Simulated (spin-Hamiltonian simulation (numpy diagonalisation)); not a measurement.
# EPR spectrum of an arsenic-centred radical

A spin Hamiltonian for an arsenic-centred radical, solved numerically at 9.4 GHz and averaged over a powder, gives this EPR spectrum. It is a simulation with set parameters, not a fit to a sample.

Parameters: spin S = 1/2; g = 1.9931, 2.0097 and 2.0095 along x, y and z; A⊥(⁷⁵As) = 1574 MHz and A∥(⁷⁵As) = 2156 MHz; line width 1.5 mT from peak to peak.

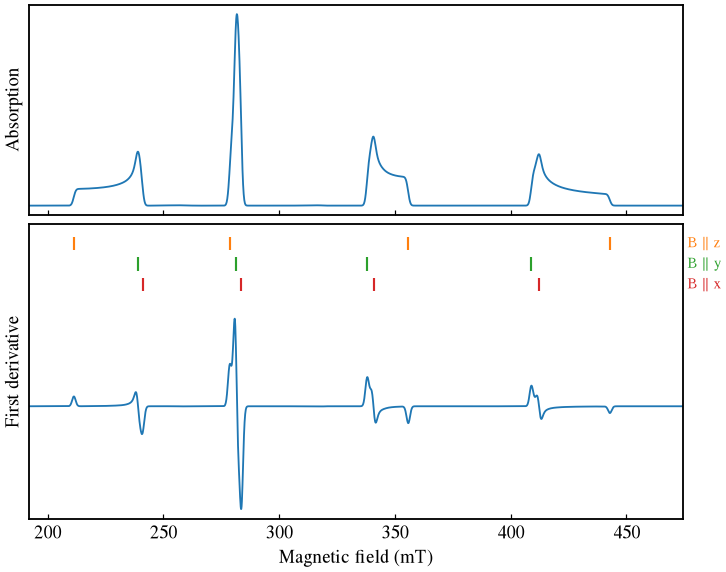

The marks above the curve show where single crystallites absorb with the field along the named axis, the nucleus included. The hyperfine coupling to ⁷⁵As, 2.16 GHz, is not small beside the microwave quantum of 9.4 GHz, so its lines don't lie evenly about the field of 335.1 mT that g alone would give. Within the plot the strongest are computed at 211.3, 278.6, 355.8 and 442.9 mT for a field along z.
